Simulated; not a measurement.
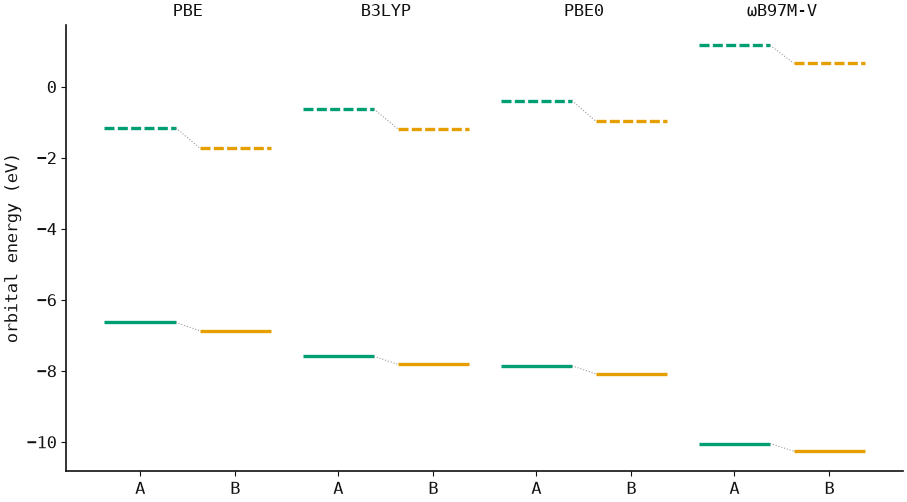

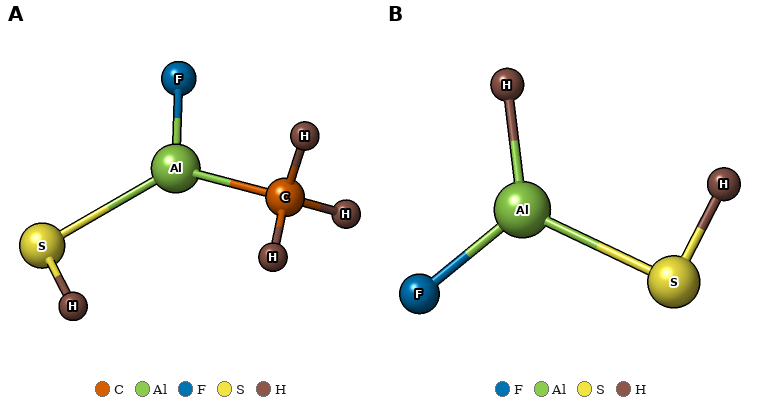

One change: A, CH₄AlFS (SMILES [CH3][Al]([F])[SH]), becomes B, AlH₂SF (SMILES [F][AlH][SH]). CH₃ on Al is replaced by H. HOMO (solid) and LUMO (dashed) computed in def2-TZVPP at PBE0-D4/def2-TZVP geometries, both minima by their frequencies, gas phase. Empty levels above zero depend strongly on the basis.

### What does the change do to HOMO and LUMO?

PBE: the HOMO falls by 0.23 eV, the LUMO falls by 0.56 eV, and the separation goes from 5.47 to 5.15 eV. B3LYP: the HOMO falls by 0.22 eV, the LUMO falls by 0.55 eV, and the separation goes from 6.96 to 6.63 eV. PBE0: the HOMO falls by 0.23 eV, the LUMO falls by 0.58 eV, and the separation goes from 7.46 to 7.11 eV. ωB97M-V: the HOMO falls by 0.21 eV, the LUMO falls by 0.51 eV, and the separation goes from 11.21 to 10.92 eV.

### Do the functionals agree on the effect?

They agree on the direction for both levels; the HOMO shift lies between −0.23 and −0.21 eV and the LUMO shift between −0.58 and −0.51 eV, while the separations themselves differ by up to 5.8 eV between functionals.
